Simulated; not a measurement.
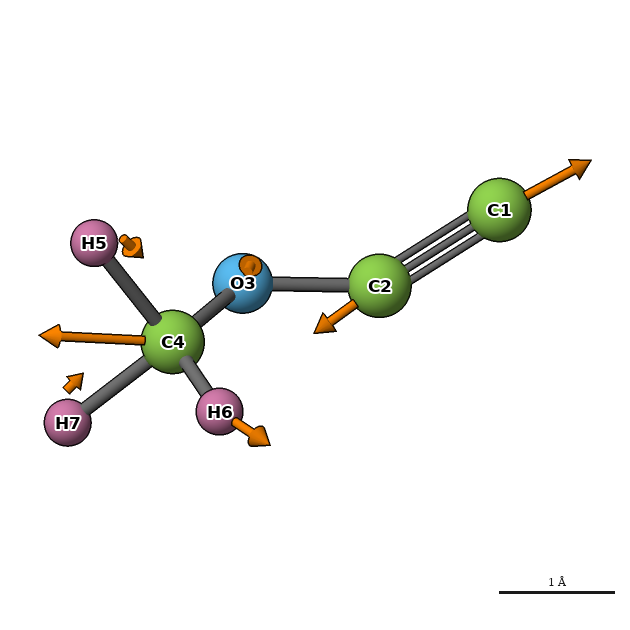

Arrows show the forces on the atoms, 0.09 Å of arrow for 1 eV/Å; forces under a tenth of the largest aren't drawn. The species has charge +1 and is a spin singlet. Level of theory: ωB97X-V/def2-TZVPP.

> On which atom is the force largest, and how large is it?

On C4: 10.72 eV/Å.

> Which bond do the forces act along most?

C1–C2, now 1.234 Å: the forces push its atoms apart, so a first step downhill lengthens it.

List the force components in the frame of the picture (x right, y up, z towards the viewer), in eV/Å.

```json
{"atom": "C1", "Fx": "6.49", "Fy": "3.52", "Fz": "−0.11"}
{"atom": "C2", "Fx": "−4.17", "Fy": "−3.04", "Fz": "−0.36"}
{"atom": "O3", "Fx": "0.65", "Fy": "1.47", "Fz": "−3.28"}
{"atom": "C4", "Fx": "−10.32", "Fy": "0.52", "Fz": "2.85"}
{"atom": "H5", "Fx": "2.07", "Fy": "−1.95", "Fz": "−2.08"}
{"atom": "H6", "Fx": "3.54", "Fy": "−2.36", "Fz": "2.87"}
{"atom": "H7", "Fx": "1.75", "Fy": "1.82", "Fz": "0.11"}
```

Run time: the wB97X-V/def2-TZVPP run behind this (7 atoms in its input) needed 3.9 s (wall time) on 4 threads (processor not recorded). The program was a development build.
